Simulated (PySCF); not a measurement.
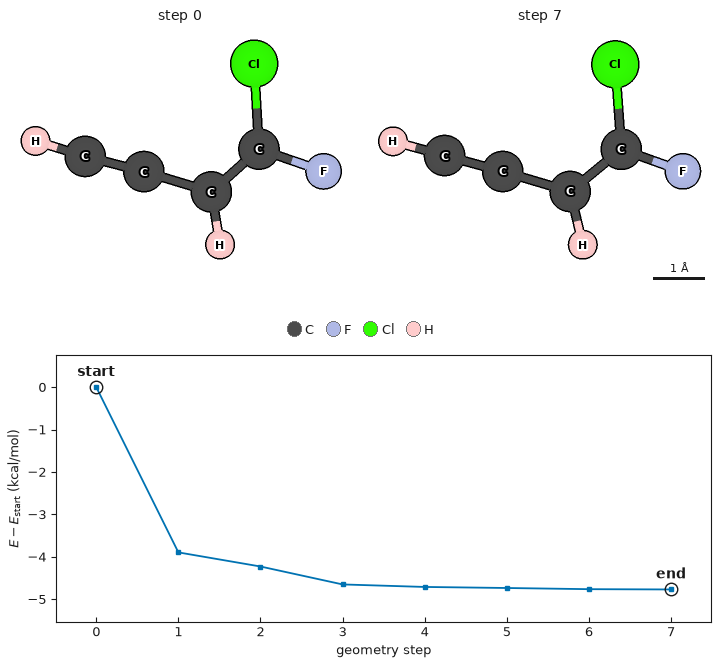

First and last geometry of a relaxation of C4H2ClF, with the history of the run. Style: ball-and-stick. Shown face on.

The start comes from GFN2-xTB. Its atoms were then displaced at random by about 0.01 Å.

These are results of PBE0-D3(BJ)/def2-SVP geometry optimisation, gas phase (PySCF 2.14.0, density-fitted response routines), not measurements. 

What do the curves and the structures tell?

Answer. It converged. The largest move after the best rigid fit is that of an H atom, 0.055 Å. Largest moves by element: H 0.055 Å, C 0.048 Å, Cl 0.027 Å, F 0.015 Å. Among the contacts that change: C–F 1.375 → 1.315 Å, C–C 1.293 → 1.342 Å, C–H 1.046 → 1.074 Å, C–H 1.068 → 1.094 Å. Bond angles that change, for instance: C–C–H 122.6° → 116.1°, C–C–H 115.6° → 119.4°, C–C–Cl 128.8° → 125.5°. After 7 geometry steps the energy has fallen by 4.77 kcal/mol.

The PBE0-D3(BJ)/def2-SVP geometry optimisation behind this (8 atoms in its input) took 20 s (wall time) on one thread of Arm Neoverse V2, with a peak memory of 0.4 GiB. The host was shared with other jobs.
